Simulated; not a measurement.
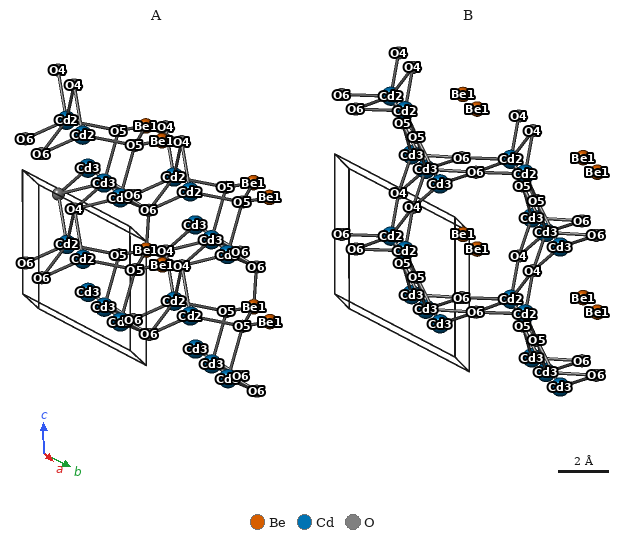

Two geometries of a crystal of BeCd2O3 (built on the YB2Ru3-191 type type), drawn at one scale. One is the start of a relaxation, the other its converged end. Style: ball-and-stick. Shown: the cell of the calculation, reduced to other axes, repeated 2 × 2 × 2 with one cell outlined, slightly off an axis. Lengths and directions refer to the drawn axes.

Theory: DFT, PBEsol, plane waves, PAW. Settings: plane-wave cutoff 420 eV; k-point mesh 6 × 6 × 6; occupations fermi dirac; smearing width 0.05 eV; no spin polarisation; cell and atoms relaxed; force threshold 0.01 eV/Å; at most 120 steps.

Q: Which of the two is the end point?

A: Structure A is the relaxed one. Case: shaken. Over 19 accepted moves (21 points after the start) the energy falls by 9.458 eV per cell of the calculation. The largest force component goes from 2.4 to 0.0014 eV/Å. The pressure goes from 4.78 to −0.01 GPa. The SCF was repeated twice at an unchanged geometry on a basis and grid sized afresh for the cell, which shifted the energy by 14.4 meV per cell of the calculation at most. The largest move relative to the cell is that of O5, 1.64 Å along [1 1 1]. Largest moves by element: O 1.64 Å, Be 0.99 Å, Cd 0.58 Å. The volume changes by −18.8 %, with a 2.902 → 2.983 Å (+2.8 %), b 5.757 → 5.129 Å (−10.9 %), c 5.780 → 5.130 Å (−11.3 %), α 119.8° → 120.0°, β 90.1° → 90.0°, γ 91.9° → 90.0°. Among the contacts that change: Be1–O4 3.225 → 1.641 Å, Cd2–O5 2.214 → 3.720 Å, Be1–O6 3.101 → 1.641 Å, Cd3–O5 2.322 → 3.720 Å. New bonds form, among them: Be1–O4 (3.22 → 1.64 Å), Be1–O5 (2.90 → 1.75 Å), Be1–O5 (3.07 → 1.75 Å), Be1–O6 (3.10 → 1.64 Å). Bonds break, among them: Cd2–O5 (2.21 → 3.72 Å), Cd3–O5 (2.32 → 3.72 Å). Among the angles between lasting bonds that change: Cd2–O6–Cd3 173.0° → 130.9°, O5–Cd2–O6 77.1° → 118.9°, Cd2–O4–Cd3 172.1° → 130.9°. The space group (tolerance 0.01 Å) goes from P1 (No. 1) to Amm2 (No. 38). Cost: 8.2 min on 2 threads of Intel(R) Xeon(R) Processor @ 2.50GHz (Skylake/Cascade Lake), on a shared host, peak memory 0.56 GiB.
